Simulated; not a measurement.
# Al_C–Si_C in C: formation energy and charge states

A pair of Al on a C site and Si on a C site (Al_C–Si_C) in C (Fd3̄m), in a supercell of 128 atoms, by PBEsol. Formation energies are given with chemical potentials of the pure elements. Each straight piece belongs to one charge state, whose charge is the slope; dots mark the transition levels.

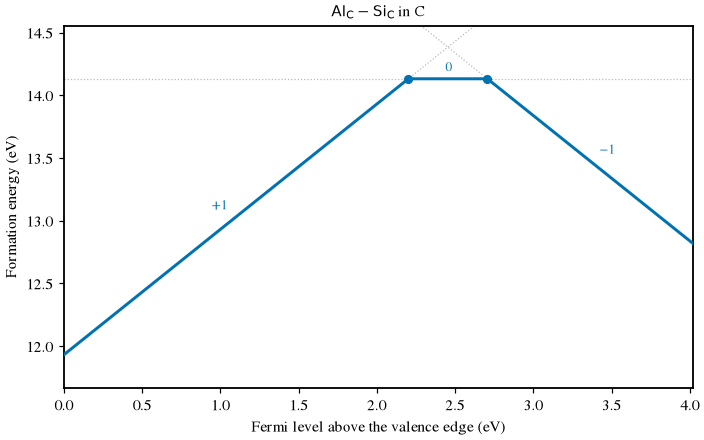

From the valence edge to the conduction edge the lowest charge state goes +1 → 0 → −1. The transition levels are ε(+1/0) = 2.20 eV and ε(0/−1) = 2.71 eV above the valence edge.

Charge states from +1 to −1 were run. The corrections for finite cell size reach 0.60 eV. PBEsol gives a gap of 4.02 eV, probably less than the measured one, and it can misplace deep levels by an eV or more. Al and Si is taken from the pure element. If one of its compounds is more stable under these conditions, the defect costs more, by the same amount in every charge state.

Values given without a source come from calculations.

Wall times in the study that this comes from, which may hold more runs than are used here, all on 4 threads of Arm Neoverse V2, shared host:

| run | level | formula | atoms | charge | k-mesh | cutoff | runs | wall time |
| --- | --- | --- | --- | --- | --- | --- | --- | --- |
| relaxation of atoms | PBEsol | AlSiC126 | 128 | -1 | 1×1×1 | 420 eV | 1 | 97 s |
| relaxation of atoms | PBEsol, spin-polarised | AlSiC126 | 128 | 0 | 1×1×1 | 420 eV | 1 | 4.4 min |
| relaxation of atoms | PBEsol | AlSiC126 | 128 | +1 | 1×1×1 | 420 eV | 1 | 2.4 min |
| relaxation of atoms and bands | PBEsol | C | 2 | 0 | 4×4×4 | 420 eV | 1 | 0.5 s |
| SCF, from a saved state | PBEsol | AlSiC126 | 128 | -1 | 2×2×2 | 420 eV | 1 | 1.8 min |
| SCF, from a saved state | PBEsol, spin-polarised | AlSiC126 | 128 | 0 | 2×2×2 | 420 eV | 2 | 3.2 to 3.6 min each |
| SCF and fields at the nuclei, from a saved state | PBEsol, spin-polarised | AlSiC126 | 128 | 0 | 2×2×2 | 420 eV | 1 | 3.8 min |
| SCF, from a saved state | PBEsol | AlSiC126 | 128 | +1 | 2×2×2 | 420 eV | 1 | 97 s |
| SCF and bands | PBEsol | C | 2 | 0 | 8×8×8 | 420 eV | 1 | 0.49 s |
| place-levels (post-processing) | PBEsol | AlSiC126 | 128 | 0 | – | – | 1 | 0.42 s |

Each time is that of one step. Some steps read the files of earlier runs, which need not all be listed here.
